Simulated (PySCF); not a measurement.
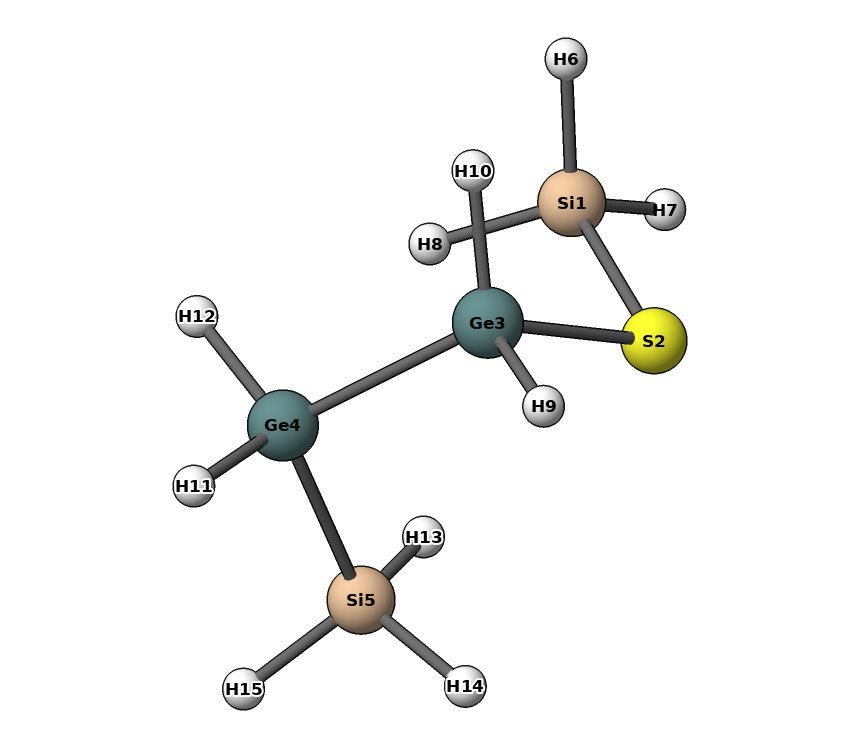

The questions are on isotropic NMR shieldings of the H atoms. The geometry was computed by an optimisation with PBE0-D3(BJ)/def2-SVP. No frequency run is at hand to confirm it as a minimum. Properties computed with GIAO ωB97X-D/pcSseg-1 NMR shielding, non-relativistic, gas phase (PySCF 2.14.0).

List the isotropic NMR shieldings of the H atoms.

```json
{"atom": "H6", "σ (ppm)": "26.91"}
{"atom": "H7", "σ (ppm)": "26.74"}
{"atom": "H8", "σ (ppm)": "27.02"}
{"atom": "H9", "σ (ppm)": "26.61"}
{"atom": "H10", "σ (ppm)": "26.50"}
{"atom": "H11", "σ (ppm)": "27.85"}
{"atom": "H12", "σ (ppm)": "27.62"}
{"atom": "H13", "σ (ppm)": "27.67"}
{"atom": "H14", "σ (ppm)": "27.66"}
{"atom": "H15", "σ (ppm)": "27.67"}
```

Time and hardware: the wB97X-D/pcSseg-1 NMR shielding run behind this (15 atoms in its input) needed 56 s (wall time) on one thread (processor not recorded).
